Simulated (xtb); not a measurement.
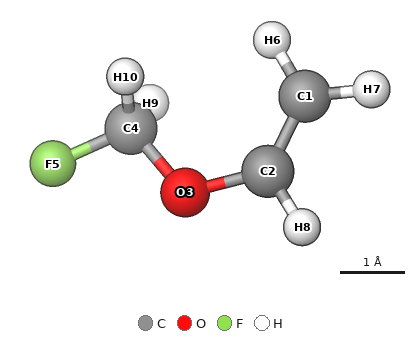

The input geometry (ball-and-stick view, seen at a tilt; atoms are numbered from 1 in the order of the input). Bond lengths as drawn: C–C 1.32 Å, C–F 1.35 Å, C–H 1.07 to 1.10 Å and C–O 1.36 to 1.39 Å.

**Frequency calculation of C$_{3}$H$_{5}$FO (part 1 of 2)**

System: C$_{3}$H$_{5}$FO.
Method: GFN2-xTB (xtb 6.7.1).

The geometry was optimised with GFN2-xTB.

The program's output
```
* xtb version 6.7.1
   ID    Z sym.   atoms
    1    6 C      1, 2, 4
    2    8 O      3
    3    9 F      5
    4    1 H      6-10

           -------------------------------------------------
          |                Calculation Setup                |
           -------------------------------------------------

          program call               : xtb input.xyz -I input.inp --gfn 2 --hess
          coordinate file            : input.xyz
          omp threads                :                     1

           -------------------------------------------------
          |                 G F N 2 - x T B                 |
           -------------------------------------------------

      * Hamiltonian:
        H0-scaling (s, p, d)           1.850000    2.230000    2.230000
        zeta-weighting                 0.500000
      * Dispersion:
        s8                             2.700000
        a1                             0.520000
        a2                             5.000000
        s9                             5.000000
      * Repulsion:
        kExp                           1.500000    1.000000
        rExp                           1.000000
      * Coulomb:
        alpha                          2.000000
        third order                    shell-resolved
        anisotropic                    true
        a3                             3.000000
        a5                             4.000000
        cn-shift                       1.200000
        cn-exp                         4.000000
        max-rad                        5.000000

          ...................................................
          :                      SETUP                      :
          :.................................................:
          :  # basis functions                  25          :
          :  # atomic orbitals                  25          :
          :  # shells                           15          :
          :  # electrons                        30          :
          :  max. iterations                   250          :
          :  Hamiltonian                  GFN2-xTB          :
          :  restarted?                      false          :
          :  GBSA solvation                  false          :
          :  PC potential                    false          :
          :  electronic temp.          300.0000000     K    :
          :  accuracy                    1.0000000          :
          :  -> integral cutoff          0.2500000E+02      :
          :  -> integral neglect         0.1000000E-07      :
          :  -> SCF convergence          0.1000000E-05 Eh   :
          :  -> wf. convergence          0.1000000E-03 e    :
          :  Broyden damping             0.4000000          :
          :  net charge                          0          :
          :  unpaired electrons                  0          :
          ...................................................

 iter      E             dE          RMSdq      gap      omega  full diag
   1    -17.8519315 -0.178519E+02  0.484E+00    5.46       0.0  T
   2    -17.8898654 -0.379339E-01  0.289E+00    5.18       1.0  T
   3    -17.8882515  0.161385E-02  0.160E+00    5.35       1.0  T
   4    -17.8964829 -0.823139E-02  0.624E-01    5.24       1.0  T
   5    -17.8981040 -0.162114E-02  0.101E-01    5.27       1.0  T
   6    -17.8981077 -0.364365E-05  0.435E-02    5.27       1.0  T
   7    -17.8981087 -0.100601E-05  0.798E-03    5.27       4.0  T
   8    -17.8981088 -0.902075E-07  0.160E-03    5.27      19.8  T
   9    -17.8981088 -0.513331E-08  0.657E-04    5.27      48.1  T
  10    -17.8981088 -0.139367E-08  0.222E-04    5.27     142.5  T

   *** convergence criteria satisfied after 10 iterations ***

         #    Occupation            Energy/Eh            Energy/eV
      -------------------------------------------------------------
         1        2.0000           -0.8338052             -22.6890
       ...           ...                  ...                  ...
         9        2.0000           -0.5370082             -14.6127
        10        2.0000           -0.5241340             -14.2624
        11        2.0000           -0.5035777             -13.7030
        12        2.0000           -0.4828203             -13.1382
        13        2.0000           -0.4701754             -12.7941
        14        2.0000           -0.4625577             -12.5868
        15        2.0000           -0.4048843             -11.0175 (HOMO)
        16                         -0.2111088              -5.7446 (LUMO)
        17                          0.0286742               0.7803
        18                          0.0614473               1.6721
        19                          0.0896198               2.4387
        20                          0.1150663               3.1311
       ...                                ...                  ...
        25                          0.6131498              16.6847
      -------------------------------------------------------------
                  HL-Gap            0.1937755 Eh            5.2729 eV
             Fermi-level           -0.3079966 Eh           -8.3810 eV

 SCC (total)                   0 d,  0 h,  0 min,  0.008 sec
 SCC setup                      ...        0 min,  0.000 sec (  1.592%)
 Dispersion                     ...        0 min,  0.000 sec (  0.880%)
 classical contributions        ...        0 min,  0.000 sec (  0.295%)
 integral evaluation            ...        0 min,  0.001 sec ( 14.347%)
 iterations                     ...        0 min,  0.004 sec ( 48.604%)
 molecular gradient             ...        0 min,  0.003 sec ( 32.096%)
 printout                       ...        0 min,  0.000 sec (  2.008%)

         :::::::::::::::::::::::::::::::::::::::::::::::::::::
         ::                     SUMMARY                     ::
         :::::::::::::::::::::::::::::::::::::::::::::::::::::
         :: total energy             -17.730705908141 Eh    ::
         :: gradient norm              0.000044155888 Eh/a0 ::
         :: HOMO-LUMO gap              5.272900816438 eV    ::
         ::.................................................::
         :: SCC energy               -17.898107686329 Eh    ::
         :: -> isotropic ES            0.028246492922 Eh    ::
         :: -> anisotropic ES          0.001300847656 Eh    ::
         :: -> anisotropic XC         -0.002090286655 Eh    ::
         :: -> dispersion             -0.004359687255 Eh    ::
         :: repulsion energy           0.167401778188 Eh    ::
         :: add. restraining           0.000000000000 Eh    ::
         :: total charge               0.000000000000 e     ::
         :::::::::::::::::::::::::::::::::::::::::::::::::::::

           -------------------------------------------------
          |                Numerical Hessian                |
           -------------------------------------------------
step length          :   0.00500
SCC accuracy         :   0.30000
Hessian scale factor :   1.00000
frozen atoms in %    :   0.00000    0
RMS gradient         :   0.00004
estimated CPU  time      0.01 min

writing file <hessian>.

 projected vibrational frequencies (cm⁻¹)
eigval :       -0.00    -0.00     0.00     0.00     0.00     0.00
eigval :       65.73   221.31   236.34   406.16   581.14   648.65
eigval :      836.57   985.08   987.87  1028.46  1072.78  1088.46
eigval :     1180.46  1211.67  1278.25  1328.46  1404.09  1451.15
eigval :     1707.22  2844.45  2866.40  3084.56  3134.23  3167.37
           -------------------------------------------------
          |                Property Printout                |
           -------------------------------------------------

    * Orbital Energies and Occupations

         #    Occupation            Energy/Eh            Energy/eV
      -------------------------------------------------------------
         1        2.0000           -0.8338023             -22.6889
       ...           ...                  ...                  ...
         3        2.0000           -0.6758037             -18.3896
         4        2.0000           -0.6472775             -17.6133
         5        2.0000           -0.6102062             -16.6046
         6        2.0000           -0.5982897             -16.2803
         7        2.0000           -0.5860082             -15.9461
         8        2.0000           -0.5513344             -15.0026
         9        2.0000           -0.5370080             -14.6127
        10        2.0000           -0.5241331             -14.2624
        11        2.0000           -0.5035754             -13.7030
        12        2.0000           -0.4828203             -13.1382
        13        2.0000           -0.4701745             -12.7941
        14        2.0000           -0.4625577             -12.5868
        15        2.0000           -0.4048848             -11.0175 (HOMO)
        16                         -0.2111096              -5.7446 (LUMO)
        17                          0.0286740               0.7803
        18                          0.0614463               1.6720
        19                          0.0896195               2.4387
        20                          0.1150655               3.1311
        21                          0.1549675               4.2169
        22                          0.1665322               4.5316
        23                          0.2473094               6.7296
        24                          0.3987152              10.8496
        25                          0.6131491              16.6846
      -------------------------------------------------------------
                  HL-Gap            0.1937752 Eh            5.2729 eV
             Fermi-level           -0.3079972 Eh           -8.3810 eV

     #   Z          covCN         q      C6AA      α(0)
     1   6 C        2.833    -0.140    31.578     9.209
     2   6 C        2.792     0.097    25.841     8.327
     3   8 O        1.706    -0.250    18.136     5.750
     4   6 C        3.513     0.250    17.930     6.256
     5   9 F        0.784    -0.223    11.474     4.001
     6   1 H        0.926     0.042     2.426     2.436
     7   1 H        0.926     0.055     2.259     2.350
     8   1 H        0.926     0.067     2.115     2.274
     9   1 H        0.923     0.051     2.307     2.376
    10   1 H        0.923     0.051     2.307     2.375

 Mol. C6AA /au·bohr⁶  :        899.044043
 Mol. C8AA /au·bohr⁸  :      19345.126847
 Mol. α(0) /au        :         45.353231

Wiberg/Mayer (AO) data.
largest (>0.10) Wiberg bond orders for each atom

 ---------------------------------------------------------------------------
     #   Z sym  total        # sym  WBO       # sym  WBO       # sym  WBO
```

Time and hardware: the xtb run behind this (10 atoms in its input) took 0.43 s on one thread of Intel Xeon at 2.7 GHz. Command: `xtb input.xyz -I input.inp --gfn 2 --hess > run.log 2> xtb.err`. The host was shared, so the time is rough.
